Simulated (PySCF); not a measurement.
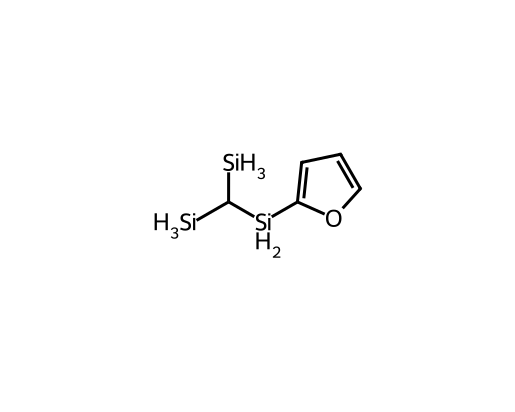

Skeletal drawing of a molecule.

**Write the SMILES.**

[SiH3]C([SiH3])[SiH2]c1ccco1

**Give the formula, hydrogens included.**

C5H12OSi3.

**An optimisation with GFN2-xTB gave a structure of which point group?**

C1. Other conformers may differ.

More results for the same structure follow; atom numbers are the same in all pictures, views and colours differ. The computed structure is the end point of a GFN2-xTB optimisation. No frequency run is at hand to confirm it as a minimum.

### Shape

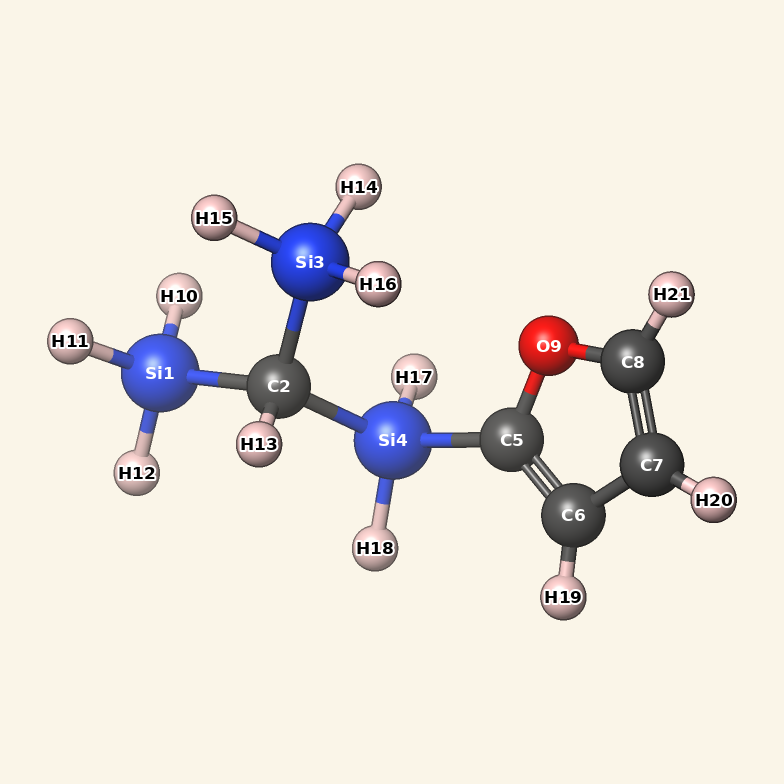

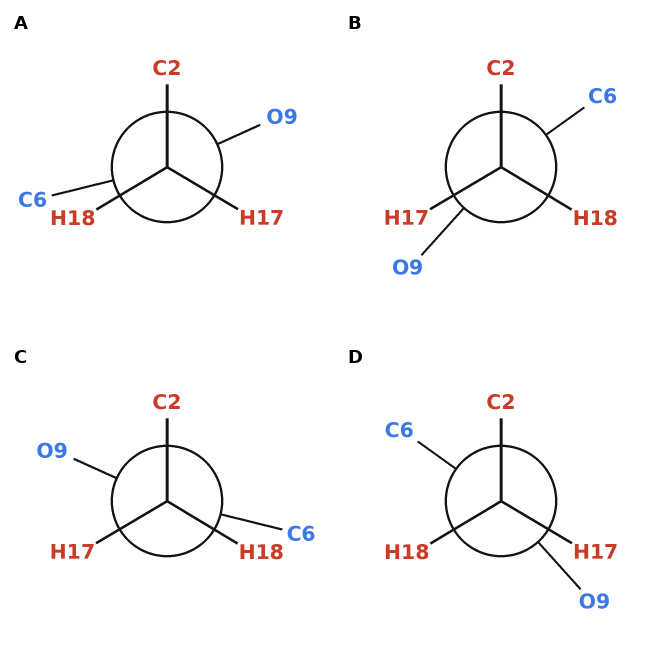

Depth is shown by fading: the farther an atom, the more it takes the colour of the background. Bonds that would overlap in a projection are set slightly apart. No frequency run is at hand to confirm it as a minimum.

**Which Newman projection shows the view along Si4–C5, with Si4 in front?**

C. The torsion angle C2–Si4–C5–O9 is −66°, synclinal (gauche).

### Ring current

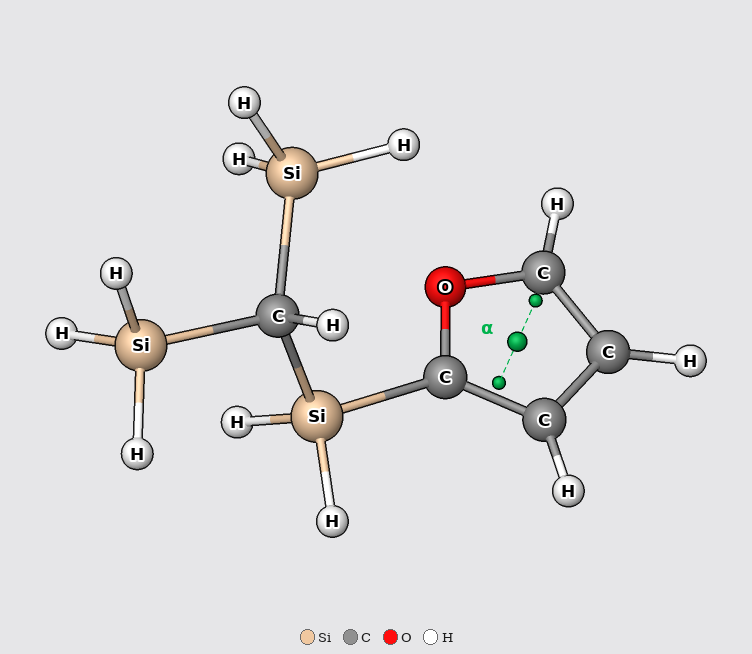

The small points mark where nucleus-independent chemical shifts (NICS) were computed: at the centre of each lettered ring and 1 Å above and below it. No frequency run is at hand to confirm it as a minimum. Properties computed with GIAO PBE0/pcSseg-1 NMR shielding, non-relativistic, gas phase (PySCF 2.14.0).

Give NICS(0), NICS(1) and the out-of-plane component NICS(1)zz for each ring (means of the two sides).

```json
{"ring": "α", "members": "C4O", "NICS(0)": "−11.9", "NICS(1)": "−10.7", "NICS(1)zz": "−27.6"}
```

Values in ppm.

**What do the values say about the ring currents?**

Ring α: diatropic, as in an aromatic ring. NICS is one index among several.

### NMR shielding

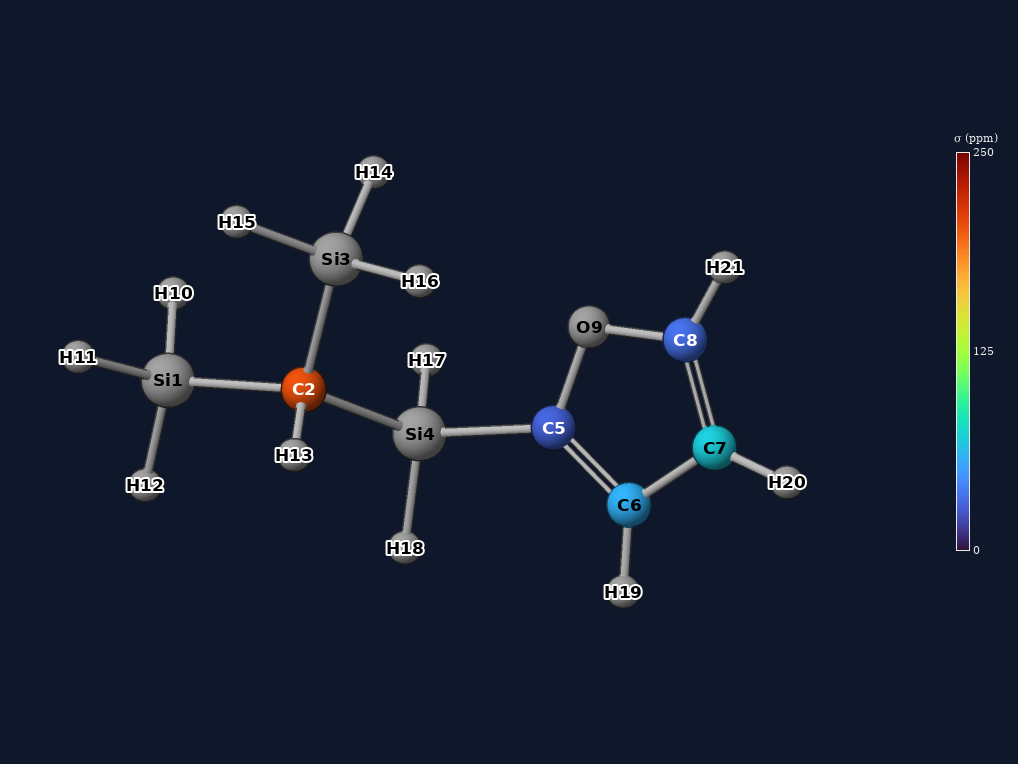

Atoms are coloured by their isotropic NMR shieldings (C only, the others grey). No frequency run is at hand to confirm it as a minimum. Level of theory: GIAO PBE0/pcSseg-1 NMR shielding, non-relativistic, gas phase (PySCF 2.14.0).

**Which C atom is the most shielded (lowest chemical shift)?**

C2 (203.2 ppm).

**Which C atom is the least shielded (highest chemical shift)?**

C5 (29.0 ppm).

**How wide is the range of C shifts?**

174.2 ppm.

Give the isotropic NMR shieldings of the C atoms atom by atom.

```csv
atom,σ (ppm)
C2,203.2
C5,29.0
C6,57.7
C7,69.8
C8,33.4
```

### Electronic properties

No frequency run is at hand to confirm it as a minimum. Properties computed with PBE0/pcSseg-1, gas phase (PySCF 2.14.0).

**Estimate the dipole moment.**

1.43 D.

**Give the HOMO–LUMO gap at this level.**

6.39 eV.

**Give the HOMO energy (Kohn–Sham orbital) at this level.**

−6.76 eV.

### Charges

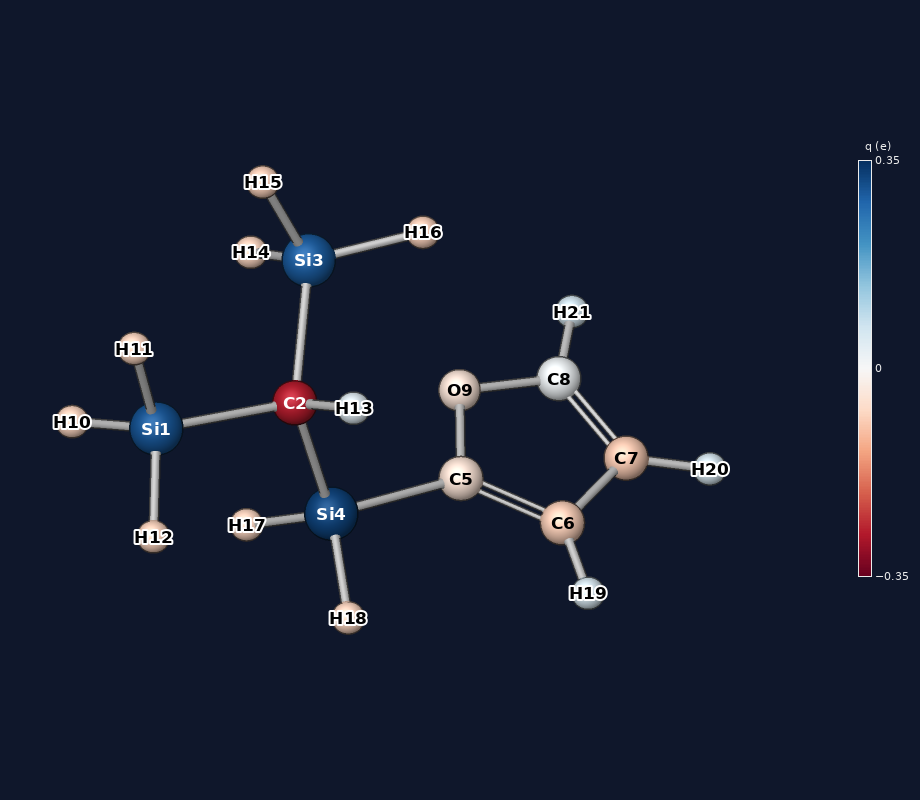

Atoms are coloured by their Hirshfeld charges. No frequency run is at hand to confirm it as a minimum. Method: PBE0/pcSseg-1, gas phase (PySCF 2.14.0).

**Which atom carries the highest charge (most positive or least negative)?**

Si4 (0.32 e).

**And the lowest?**

C2 (−0.28 e).

Give the Hirshfeld charges atom by atom.

```tsv
atom	value (e)
Si1	0.30
C2	−0.28
Si3	0.29
Si4	0.32
C5	−0.05
C6	−0.08
C7	−0.09
C8	0.01
O9	−0.05
H10	−0.08
H11	−0.08
H12	−0.08
H13	0.04
H14	−0.08
H15	−0.08
H16	−0.08
H17	−0.08
H18	−0.07
H19	0.06
H20	0.06
H21	0.07
```

The geometry is semi-empirical. Around Si such bond lengths and angles can be off by a tenth of an ångström or more and by several degrees, and values that hang on the shape move with them.

Timing: the PBE0/pcSseg-1 NMR shielding run behind this (21 atoms in its input) took 81 s on one thread of Arm Neoverse N1, with a peak memory of 1.2 GiB. The host was shared with other jobs, which can slow a run.
